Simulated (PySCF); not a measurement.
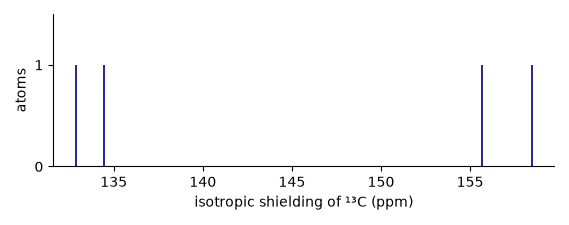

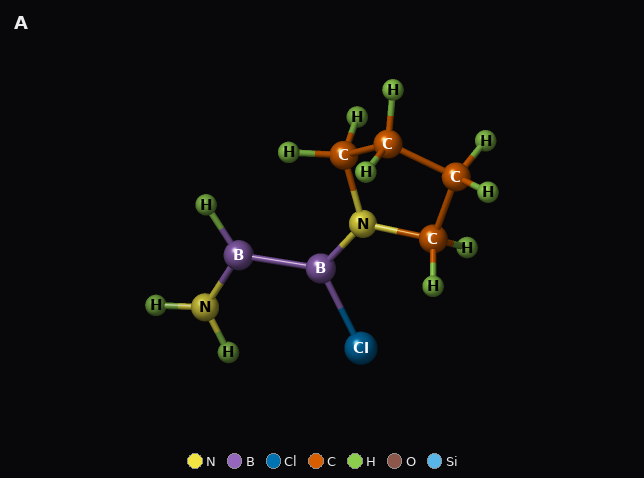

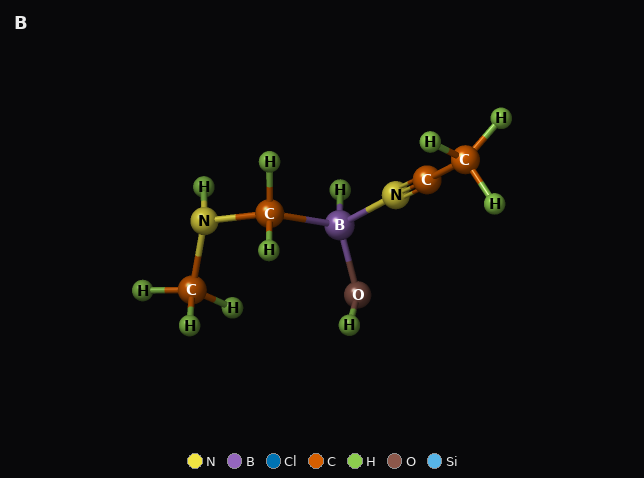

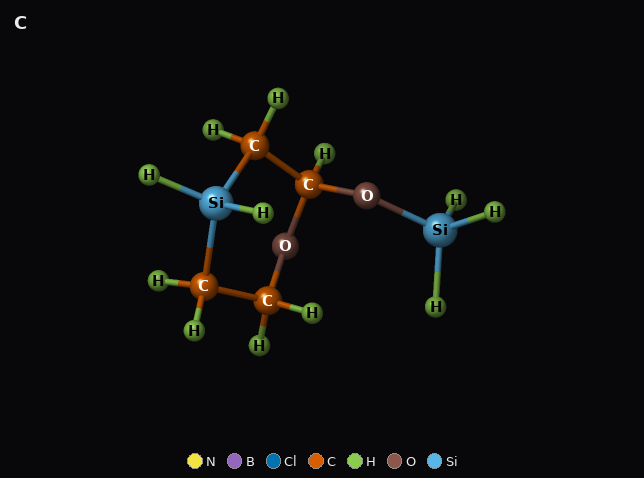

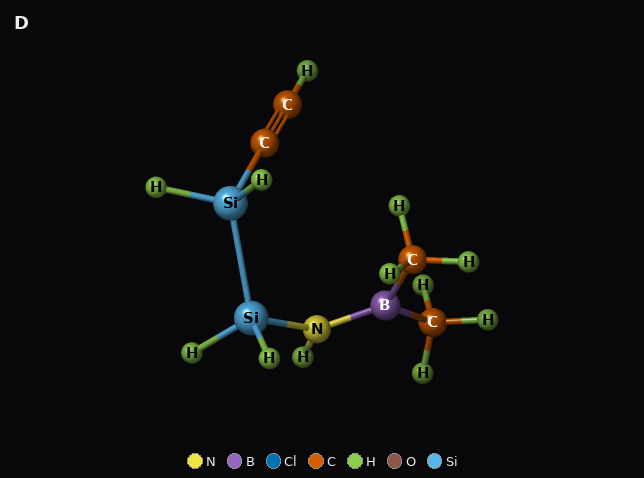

The sticks are computed shieldings of one of the molecules, for one fixed geometry (GFN2-xTB) with near-equal lines merged to their mean. Low shielding means a high chemical shift. Method: GIAO PBE0/pcSseg-1 NMR shielding, non-relativistic, gas phase (PySCF 2.14.0).

### Which molecule gives this pattern?

A, `NBB(Cl)N1CCCC1`. Its 4 C atoms give lines at 132.9, 134.4, 155.7, 158.5 ppm.

The geometry is semi-empirical. Around B, Si such bond lengths and angles can be off by a tenth of an ångström or more and by several degrees, and values that hang on the shape move with them.

Run times: 4 timed runs behind this (PBE0/pcSseg-1 NMR shielding; inputs of 19 to 20 atoms) needed 57 to 84 s of wall time each, on one thread of Arm Neoverse N1. The hosts were shared, so the times are rough.
